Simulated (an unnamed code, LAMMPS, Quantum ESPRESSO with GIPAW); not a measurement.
# Separating shift and quadrupolar coupling in 27Al MQMAS of a model yttrium aluminosilicate glass

The model is an yttrium aluminosilicate glass of 41 atoms, Si7Y4Al4O26, relaxed by DFT; shifts by GIPAW (PBE, against aqueous Al3+), field gradients by PAW. The triple-quantum MAS spectrum is simulated at 14.1 T (156.6 MHz, spin 5/2), sheared, with both axes in ppm so that δ_F1 = δ_iso − (10/17) δ_QIS and the centre of gravity δ_F2 = δ_iso + δ_QIS.

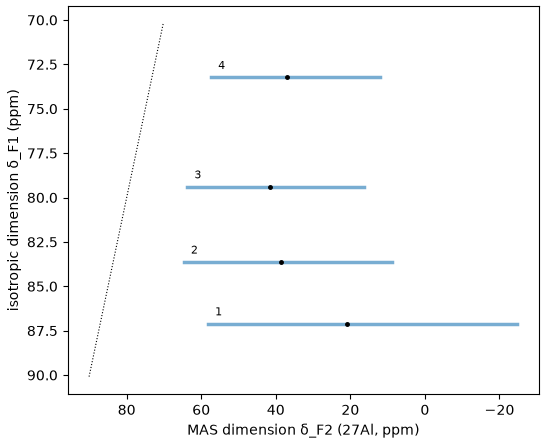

Each bar is the ridge of one atom, or of like atoms, drawn over its width; the dot is its centre of gravity, and the dotted line is δ_F1 = δ_F2.

```csv
ridge,atoms,δ_F1 (ppm),δ_F2 (ppm)
1,1,87.10,20.97
2,1,83.62,38.73
3,1,79.39,41.68
4,1,73.22,37.07
```

Q: What are the isotropic shift and the quadrupolar product behind each ridge?

δ_iso = (17 δ_F1 + 10 δ_F2) / 27 and δ_QIS = (17/27)(δ_F2 − δ_F1) = −6000 (P_Q/ν0)² ppm, with P_Q = |C_Q| (1 + η²/3)^½.

```csv
ridge,δ_iso (ppm),P_Q (MHz),surroundings in the model,mean bond (Å),bridge angle (°)
1,62.6,13.04,Al[4],1.787,147
2,67.0,10.75,Al[4],1.782,139
3,65.4,9.85,Al[4],1.765,131
4,59.8,9.64,Al[4],1.783,141
```

The last columns come from the model and can't be read from the spectrum alone. Sites with P_Q over about 8 MHz are hard to excite and would be weak in a measured spectrum. The shares of structural units belong to this one small cell, cooled at 100 K/ps, and are not those of a real glass; strain and the lack of motion tend to raise C_Q of tetrahedral and modifier sites. The swapped cations sit on sites inherited from the quenched model, so the network has not adjusted to them beyond a local relaxation. Non-bridging oxygen on aluminium is rare in real glasses unless modifiers are in large excess, and a fast quench makes more of it. The cell's shape was held, which leaves principal stresses that differ by up to 5.6 GPa. In tests on four oxide crystals this set-up gave field gradients 4 to 9 % above those of a second PAW code at oxygen, and 6 % below at Al in corundum. The response used a single k-point, (¼, ¼, ¼). In tests on three oxide cells of about 25 atoms that left errors of 1 to 3.5 ppm on Si and Al, under 1 ppm on B, Li and H and 5 to 12 ppm on O (r.m.s., against a shifted 2×2×2 mesh); other nuclei were not tested. Spans missed by up to 10 ppm on Si and Al and by tens of ppm on O, so none are given for anions. The reference line of 27Al has a scatter of 4.1 ppm.

Measured cost of this study's runs, whether or not they are used above (PBE, Y4Al4Si7O26, 41 atoms), on shared hosts:

| program | run | k-mesh | cutoff | hardware | wall time |
| --- | --- | --- | --- | --- | --- |
| unnamed code | SCF and fields at the nuclei | 2×2×2 | 420 eV | 2 threads of Intel Xeon at 2.30GHz | 24 s |

Each time is that of one step. Some steps read the files of earlier runs, which need not all be listed here.

[Logs are printed without paths, hosts, clocks, repeated set-up lines and the standing remarks that a program may print on its own settings, such as how far it seeks lower states.]

[Hosts, paths, dates, database ids (printed as entryN), source tags and the programs' standing remarks are cut or masked in the printed files.]

[Where a shifted k mesh is named, it is that of the shielding runs; field gradients and relaxations by the unnamed code can have run on the unshifted mesh.]

[This study's Quantum ESPRESSO runs used a patched development version (8.0dev).]
